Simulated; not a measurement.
# Reading g(r): 70SiO₂–30Na₂O (mol %) glass

A 70SiO₂–30Na₂O (mol %) glass at 2.36 g/cm³. 90 atoms were held at 4000 K as a melt, then quenched to 300 K at 60 K/ps, with the pair potential of Pedone and co-workers (2006). After that cell and atoms were relaxed with PBE, which took the density from 2.47 to 2.36 g/cm³. g(r) compares the number of pairs at each distance with that of a uniform spread of atoms; distances are smeared by 0.09 Å.

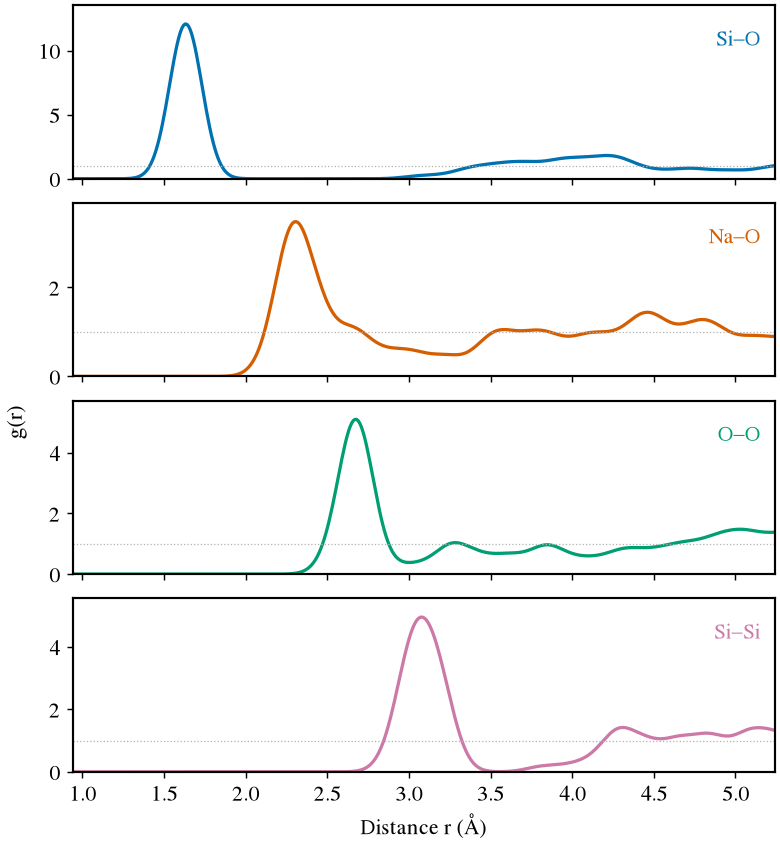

**Whose first peak comes first?** Si–O, at 1.63 Å.

**How many O neighbours has a Si atom, and does the number depend on a cutoff?** The Si–O bonds average 1.65 Å, with a spread of 0.04 Å, and no Si–O pair lies between 1.73 and 3.02 Å, so neighbours can be counted without a choice of cutoff: every Si atom has four.

Values given without a source come from calculations.

Run time: 2.5 min on 8 threads of Intel Xeon at 2.70GHz, shared host (cell relaxation, PBE, Na6Si7O17, 90 atoms, k-mesh 1×1×1, cutoff 420 eV).
